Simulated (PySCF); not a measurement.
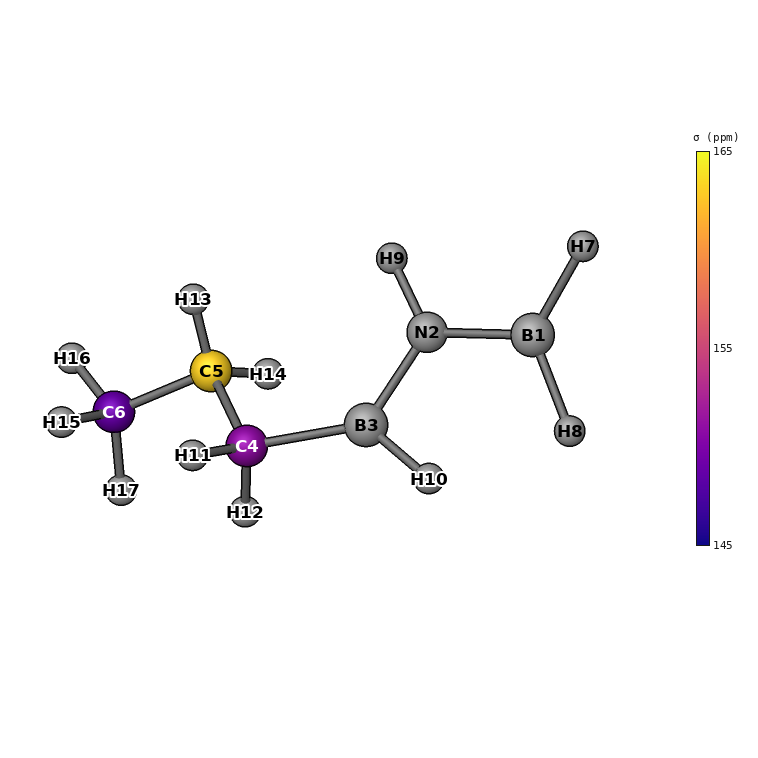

Atoms are coloured by their isotropic NMR shieldings (C only, the others grey). Geometry: a distorted geometry made from a computed GFN2-xTB structure, not a minimum. Properties computed with GIAO PBE0/pcSseg-1 NMR shielding, non-relativistic, gas phase (PySCF 2.14.0).

List the isotropic NMR shieldings of the C atoms.

```json
{"atom": "C4", "σ (ppm)": "151.0"}
{"atom": "C5", "σ (ppm)": "163.1"}
{"atom": "C6", "σ (ppm)": "148.9"}
```

Run time: the PBE0/pcSseg-1 NMR shielding run behind this (17 atoms in its input) took 17 s (wall time) on one thread (processor not recorded).
